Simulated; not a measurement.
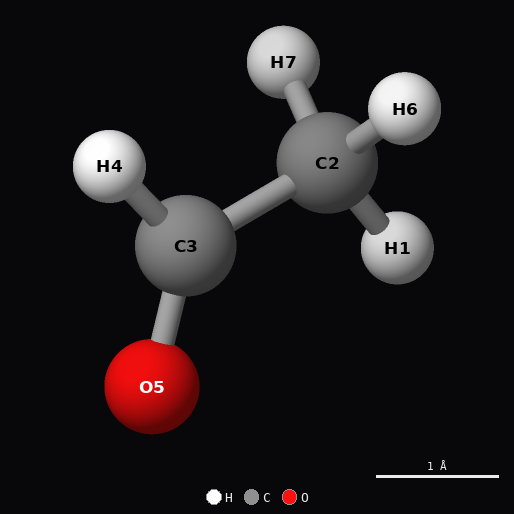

Orthographic view with a scale bar. The computed structure is the end point of a PBE0-D4/def2-TZVP optimisation.

Reconstruct the coordinates (Å) as seen: x to the right, y up, z towards the viewer, origin at the mean of the atomic positions.

```xyz
7
C2H4O
H    1.08  -0.42  -0.89
C    0.51   0.28  -0.28
C   -0.66  -0.40   0.36
H   -1.28   0.25   1.01
O   -0.94  -1.56   0.22
H    1.14   0.73   0.49
H    0.15   1.11  -0.90
```

Cost: the PBE0-D4/def2-TZVP relaxation behind this (7 atoms in its input) took 4 s (wall time) on 4 threads (processor not recorded). The program was a development build.
